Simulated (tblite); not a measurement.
## C3H12N2S2Si2: geometry relaxation (part 1 of 2)

System: C3H12N2S2Si2.
Method: GFN2-xTB geometry optimisation, gas phase (tblite 0.8.0).

It belongs to a series of runs on one base structure; here: S inserted into a C-C bond.

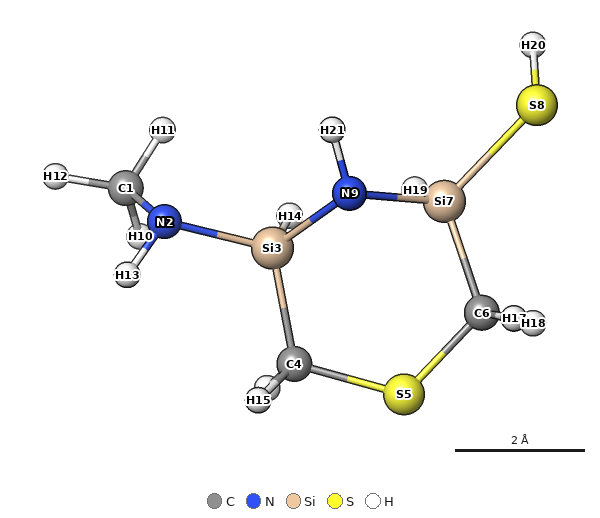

**Figure 1.** The structure as given in the input (ball-and-stick view, seen on its broad side; atoms are numbered from 1 in the order of the input).

### Input file
```
{"job": {"kind": "relax", "xc": "GFN2-xTB", "basis": "xTB"}, "charge": 0, "multiplicity": 1}
C     -2.826700     1.453500    -0.197800
N     -2.331500     0.529500     0.789500
Si    -0.737300    -0.031200     0.243900
C     -0.704000    -1.782900    -0.318000
S      0.900200    -2.535200    -0.433300
C      2.309000    -1.572800     0.021700
Si     2.027000     0.215100     0.350100
S      3.697500     1.285900     1.098500
N      0.580200     0.294200     1.418800
H     -2.730800     0.924100    -1.174900
H     -2.106700     2.294900    -0.247800
H     -3.876700     1.779900    -0.012000
H     -3.045600    -0.249000     0.890600
H     -0.376100     0.780300    -0.946700
H     -1.361900    -2.444600     0.312900
H     -1.176200    -1.810900    -1.314100
H      2.777900    -2.014300     0.937200
H      3.075800    -1.647600    -0.791500
H      1.614700     0.847400    -0.914500
H      3.803200     2.477200     0.342000
H      0.479100     1.223300     1.886100
```

The first line tells a small driver script what to run in tblite; the rest is the geometry in Å.

Launched with:
```bash
OMP_NUM_THREADS=1 python <driver script> task.json out
```

### Log
```
step      E/eV     max force
  0    -771.46811    2.263
  1    -771.89308    1.249
  2    -772.05982    0.699
  3    -772.11423    0.597
  4    -772.20038    0.563
  5    -772.26196    0.611
  6    -772.33092    0.600
  7    -772.37661    0.476
  8    -772.41342    0.422
  9    -772.44703    0.430
 10    -772.47973    0.441
 11    -772.50598    0.426
 12    -772.52750    0.338
 13    -772.55115    0.361
 14    -772.58439    0.378
 15    -772.62341    0.421
 16    -772.65694    0.397
 17    -772.68362    0.436
 18    -772.70766    0.502
 19    -772.73855    0.519
 20    -772.78143    0.385
 21    -772.81406    0.363
 22    -772.83009    0.339
 23    -772.84641    0.282
 24    -772.86092    0.276
 25    -772.87780    0.307
 26    -772.89537    0.398
 27    -772.90771    0.376
 28    -772.92719    0.319
 29    -772.94262    0.268
 30    -772.95599    0.336
 31    -772.96957    0.379
 32    -772.98569    0.344
 33    -773.00142    0.373
 34    -773.01904    0.310
 35    -773.03843    0.364
 36    -773.06133    0.491
 37    -773.08480    0.487
 38    -773.10431    0.338
 39    -773.11484    0.340
 40    -773.12798    0.331
 41    -773.13721    0.248
 42    -773.15002    0.193
 43    -773.15730    0.216
 44    -773.16762    0.192
 45    -773.17371    0.176
 46    -773.17761    0.127
 47    -773.18058    0.129
 48    -773.18473    0.165
 49    -773.18869    0.138
 50    -773.19184    0.104
 51    -773.19428    0.107
 52    -773.19691    0.103
 53    -773.20012    0.148
 54    -773.20350    0.138
 55    -773.20591    0.127
 56    -773.20798    0.135
 57    -773.21015    0.137
 58    -773.21605    0.236
 59    -773.21937    0.203
 60    -773.22342    0.235
 61    -773.22512    0.109
 62    -773.22673    0.262
 63    -773.22909    0.164
 64    -773.23505    0.099
 65    -773.23767    0.105
 66    -773.23976    0.117
 67    -773.24165    0.110
 68    -773.24426    0.119
 69    -773.24275    0.517
 70    -773.24857    0.172
 71    -773.24999    0.112
 72    -773.25243    0.081
 73    -773.25365    0.078
 74    -773.25684    0.085
 75    -773.25899    0.096
 76    -773.26023    0.103
 77    -773.26131    0.114
 78    -773.26254    0.083
 79    -773.26393    0.082
 80    -773.26537    0.090
 81    -773.26717    0.103
 82    -773.26933    0.094
 83    -773.27132    0.083
 84    -773.27279    0.066
 85    -773.27389    0.065
 86    -773.27477    0.057
 87    -773.27547    0.048
 88    -773.27600    0.058
 89    -773.27654    0.053
 90    -773.27725    0.057
 91    -773.27810    0.054
 92    -773.27885    0.056
 93    -773.27947    0.079
 94    -773.28010    0.091
 95    -773.28096    0.086
 96    -773.28203    0.076
 97    -773.28307    0.079
 98    -773.28384    0.085
 99    -773.28441    0.054
100    -773.28491    0.048
101    -773.28540    0.051
102    -773.28592    0.048
103    -773.28647    0.061
104    -773.28707    0.047
105    -773.28784    0.063
106    -773.28877    0.068
107    -773.28984    0.066
108    -773.29079    0.058
109    -773.29142    0.056
110    -773.29186    0.059
111    -773.29239    0.061
112    -773.29317    0.061
113    -773.29407    0.057
114    -773.29480    0.063
115    -773.29525    0.050
116    -773.29567    0.050
117    -773.29623    0.045
118    -773.29693    0.056
119    -773.29750    0.051
120    -773.29791    0.051
121    -773.29834    0.043
122    -773.29887    0.049
123    -773.29938    0.038
124    -773.29970    0.034
125    -773.29987    0.065
126    -773.30005    0.031
127    -773.30022    0.030
128    -773.30040    0.030
129    -773.30049    0.027
130    -773.30066    0.022
131    -773.30085    0.033
132    -773.30116    0.043
133    -773.30147    0.039
134    -773.30170    0.026
135    -773.30185    0.026
136    -773.30197    0.027
137    -773.30212    0.024
138    -773.30230    0.027
139    -773.30249    0.028
140    -773.30265    0.025
141    -773.30282    0.037
142    -773.30298    0.026
143    -773.30314    0.025
144    -773.30326    0.022
145    -773.30336    0.018
146    -773.30343    0.015
147    -773.30348    0.017
148    -773.30353    0.014
149    -773.30357    0.012
150    -773.30361    0.013
151    -773.30364    0.012
152    -773.30366    0.009
```

### Trajectory as extended XYZ (Å, eV, eV/Å), 11 of the 153 frames kept, from step=0 to step=152
```
21
Properties=species:S:1:pos:R:3:forces:R:3 step=0 energy=-771.46811
C    -2.8267    1.4535   -0.1978    0.0220   0.1300  -1.0110
N    -2.3315    0.5295    0.7895   -0.0140  -1.7220   0.2860
Si   -0.7373   -0.0312    0.2439   -0.2360   1.6500   1.5300
C    -0.7040   -1.7829   -0.3180   -1.4590  -0.7270   0.1810
S     0.9002   -2.5352   -0.4333    0.0990  -1.9170  -0.7220
C     2.3090   -1.5728    0.0217    1.8430  -0.0430   0.5810
Si    2.0270    0.2151    0.3501   -1.7290   1.2610   0.5100
S     3.6975    1.2859    1.0985    0.7060   1.2150  -0.2550
N     0.5802    0.2942    1.4188    0.1490   1.0100  -1.3130
H    -2.7308    0.9241   -1.1749   -0.7560   0.8190   0.1250
H    -2.1067    2.2949   -0.2478   -0.8150  -0.2080   0.1640
H    -3.8767    1.7799   -0.0120    0.9450  -0.1840  -0.0530
H    -3.0456   -0.2490    0.8906    1.2430   1.1800   0.0310
H    -0.3761    0.7803   -0.9467   -0.3860  -0.1470   0.0100
H    -1.3619   -2.4446    0.3129    0.7920   0.4840  -0.3230
H    -1.1762   -1.8109   -1.3141    0.3370  -0.1150   0.1290
H     2.7779   -2.0143    0.9372   -0.3700   0.0370  -0.6160
H     3.0758   -1.6476   -0.7915   -0.6700  -0.1930   0.4900
H     1.6147    0.8474   -0.9145    0.6880   0.1130  -0.0220
H     3.8032    2.4772    0.3420   -0.4440  -1.3870   0.6230
H     0.4791    1.2233    1.8861    0.0560  -1.2550  -0.3440
21
Properties=species:S:1:pos:R:3:forces:R:3 step=15 energy=-772.62341
C    -2.9601    1.5046   -0.1949   -0.1510   0.1660  -0.1390
N    -2.2829    0.5340    0.6260    0.1220   0.0780   0.1440
Si   -0.7455    0.0481    0.0596    0.0970  -0.3060   0.2720
C    -0.6413   -1.8187   -0.2747   -0.0040  -0.2570  -0.1740
S     0.9798   -2.6448   -0.5071    0.1610   0.3010  -0.0030
C     2.3600   -1.5688    0.0539    0.0710  -0.0300   0.1080
Si    2.0447    0.2858    0.2898   -0.0600  -0.3070  -0.1130
S     3.6888    1.2179    1.2840    0.0610   0.2610   0.0010
N     0.5552    0.4782    1.1292    0.2680   0.0220  -0.2180
H    -3.0974    1.1605   -1.2204   -0.1310  -0.0650  -0.1070
H    -2.3612    2.4079   -0.2389    0.0590   0.1260   0.0480
H    -3.9287    1.7515    0.2157   -0.2050   0.0500   0.1680
H    -2.9167   -0.1173    1.0535    0.0330  -0.1150  -0.0210
H    -0.5103    0.7308   -1.2107    0.0390   0.0320  -0.1190
H    -1.1731   -2.4589    0.4343    0.0470   0.2920   0.0940
H    -1.1107   -1.9806   -1.2456   -0.1290  -0.0610  -0.0190
H     2.7144   -1.9941    1.0019    0.0150   0.0050  -0.2430
H     3.1273   -1.7179   -0.7172   -0.1230  -0.0410   0.3050
H     2.1128    0.9623   -1.0067   -0.1720  -0.0480  -0.0970
H     3.6375    2.2316    0.4214    0.2100  -0.0670   0.3150
H     0.4985    1.0050    1.9872   -0.2080  -0.0360  -0.2030
21
Properties=species:S:1:pos:R:3:forces:R:3 step=30 energy=-772.95599
C    -3.1348    1.5859   -0.1013    0.0100  -0.0370   0.0070
N    -2.2305    0.6038    0.4601    0.0860  -0.0570   0.0760
Si   -0.7622    0.0774   -0.2560   -0.0330  -0.1300   0.0470
C    -0.5781   -1.8276   -0.2717    0.0290   0.0170  -0.0470
S     1.0745   -2.4634   -0.7619   -0.1730   0.0290  -0.1140
C     2.4160   -1.5940    0.1246   -0.0450  -0.1310  -0.0700
Si    2.1543    0.2780    0.1805   -0.0640  -0.0260   0.0220
S     3.5722    1.1511    1.5267    0.2070  -0.0060   0.2650
N     0.5668    0.6482    0.7121   -0.0840   0.0450  -0.0760
H    -3.5415    1.2755   -1.0704    0.0280   0.0180   0.0450
H    -2.6285    2.5443   -0.2305    0.0870  -0.1730  -0.0170
H    -3.9628    1.7351    0.5870   -0.0620   0.0520   0.0110
H    -2.7143   -0.0600    1.0416   -0.0770  -0.0380  -0.0290
H    -0.5891    0.6404   -1.5880    0.0180  -0.0220  -0.0760
H    -0.8760   -2.3076    0.6624    0.1710   0.1160   0.0770
H    -1.1853   -2.2829   -1.0498   -0.1230   0.0440  -0.0760
H     2.5650   -2.0741    1.0918   -0.1090   0.0970   0.0760
H     3.2676   -1.8621   -0.4990    0.1050   0.0620   0.0440
H     2.3212    0.8772   -1.1299    0.0860   0.0360  -0.1410
H     3.8706    2.2317    0.8301   -0.1010  -0.0230  -0.0780
H     0.3861    0.8400    1.6823    0.0430   0.1270   0.0540
21
Properties=species:S:1:pos:R:3:forces:R:3 step=46 energy=-773.17761
C    -3.0921    1.5161   -0.0028    0.0210   0.0220  -0.0250
N    -2.2174    0.4898    0.5138    0.0080  -0.0010   0.0200
Si   -0.7765    0.0971   -0.3337    0.0440  -0.0180   0.0310
C    -0.5071   -1.7752   -0.2771    0.0480  -0.0150  -0.0030
S     1.0565   -2.1948   -1.1141   -0.0150  -0.1140   0.0530
C     2.2704   -1.5838    0.0997   -0.0190   0.0070  -0.0240
Si    2.1618    0.3036    0.1328    0.0610   0.0370   0.0550
S     3.5444    1.0124    1.6216    0.0140   0.0090   0.0680
N     0.5626    0.8120    0.5210    0.0760  -0.0280  -0.0210
H    -3.6084    1.1891   -0.9115   -0.0750   0.0780   0.0490
H    -2.4811    2.3783   -0.2488   -0.0080   0.0770  -0.0320
H    -3.8307    1.8110    0.7430    0.0260  -0.0540   0.0060
H    -2.7408   -0.2857    0.8887   -0.0910  -0.0340   0.0030
H    -0.6840    0.5502   -1.7200   -0.0220   0.0200  -0.0180
H    -0.4439   -2.1580    0.7393    0.0130  -0.0780   0.0160
H    -1.2686   -2.3379   -0.8075    0.0040  -0.0470  -0.0500
H     2.0705   -2.0664    1.0559   -0.0600   0.0050   0.0060
H     3.2327   -1.9457   -0.2534    0.0030   0.0040  -0.0610
H     2.5663    0.8406   -1.1618   -0.0220   0.0180  -0.0050
H     3.7987    2.1602    1.0240   -0.0250   0.0370  -0.0010
H     0.3779    1.2039    1.4315    0.0180   0.0750  -0.0670
21
Properties=species:S:1:pos:R:3:forces:R:3 step=61 energy=-773.22512
C    -3.0848    1.5415    0.0374    0.0030  -0.0040   0.0290
N    -2.2414    0.4440    0.4512   -0.0070  -0.0160   0.0470
Si   -0.7730    0.0483   -0.3414    0.0010  -0.0080  -0.0250
C    -0.4995   -1.8285   -0.2789    0.0310  -0.0010  -0.0090
S     1.0640   -2.2503   -1.1150    0.0220   0.0300   0.0520
C     2.2671   -1.5889    0.0853    0.0030  -0.0380   0.0430
Si    2.1935    0.3014    0.1226   -0.0080   0.0100   0.0820
S     3.5139    1.0220    1.6707   -0.0080  -0.0040  -0.0170
N     0.5769    0.7489    0.5157    0.0170  -0.0490  -0.0960
H    -3.7077    1.2847   -0.8263    0.0280   0.0100   0.0020
H    -2.4608    2.3902   -0.2311    0.0180  -0.0450   0.0050
H    -3.7432    1.8357    0.8552    0.0160   0.0180   0.0330
H    -2.7885   -0.3218    0.8147   -0.0160   0.0270  -0.0220
H    -0.7161    0.4959   -1.7383    0.0200  -0.0170   0.0200
H    -0.4264   -2.2359    0.7291   -0.0640   0.0340  -0.0190
H    -1.2650   -2.3827   -0.8196    0.0760   0.0200   0.0160
H     2.0458   -2.0385    1.0540   -0.0420   0.0030  -0.0020
H     3.2320   -1.9762   -0.2345   -0.0090   0.0480  -0.0760
H     2.6508    0.8704   -1.1429    0.0060  -0.0100  -0.0190
H     3.7392    2.2019    1.1176   -0.0340  -0.0230   0.0050
H     0.4143    1.4547    1.2149   -0.0530   0.0150  -0.0500
```

The GFN2-xTB geometry optimisation behind this (21 atoms in its input) needed 3.5 s on one thread of Arm Neoverse N1, with a peak memory of 0.18 GiB. The host was shared with other jobs, which can slow a run.
